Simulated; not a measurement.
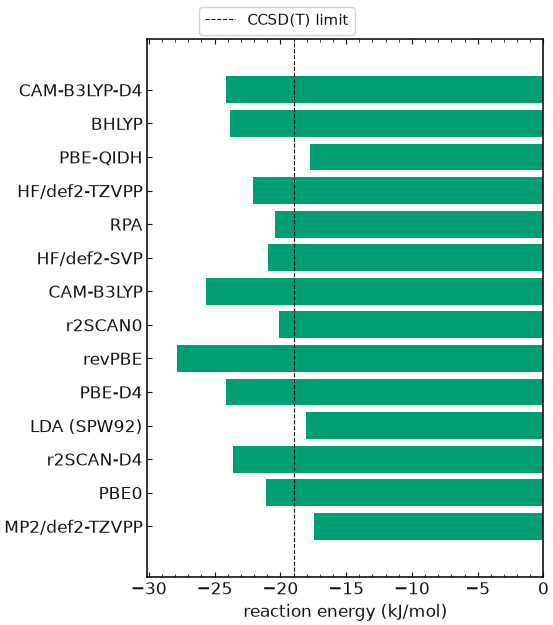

Electronic reaction energy of SnNH₃S ([NH2][Sn][SH]) [singlet] + H₂O (O) → SnH₂SO ([OH][Sn][SH]) [singlet] + NH₃ (N) (SMILES in brackets) at several levels (functionals in def2-TZVPP unless a basis is named), isolated molecules at PBE0-D4 triple-zeta geometries, minima by their frequencies, no zero-point or thermal terms. The line is frozen-core CCSD(T) at the basis limit (MP2 extrapolated from triple and quadruple zeta, plus CCSD(T) less MP2 in a smaller set). PBE-QIDH and RPA hold a correlation term that converges slowly with the basis, so part of the distance to the limit is basis error. No dispersion term is added to BHLYP, PBE-QIDH, CAM-B3LYP, r2SCAN0, revPBE and PBE0. The distance of HF/def2-SVP and MP2/def2-TZVPP to the limit includes basis error. Core potentials past Kr.

**What range do the values span, the line included?**

From −27.9 kJ/mol (revPBE) to −17.5 kJ/mol (MP2/def2-TZVPP).

**Which level comes closest to the line (CCSD(T) limit), and which misses most?**

Closest LDA (SPW92) (−18.1 kJ/mol), against −19.0 kJ/mol; farthest revPBE (−27.9 kJ/mol).

Known limits of this run: outer-core shells are correlated without core-valence functions, which makes the correlated values less sure; spin-orbit coupling is left out, and with Sn it can shift these values.
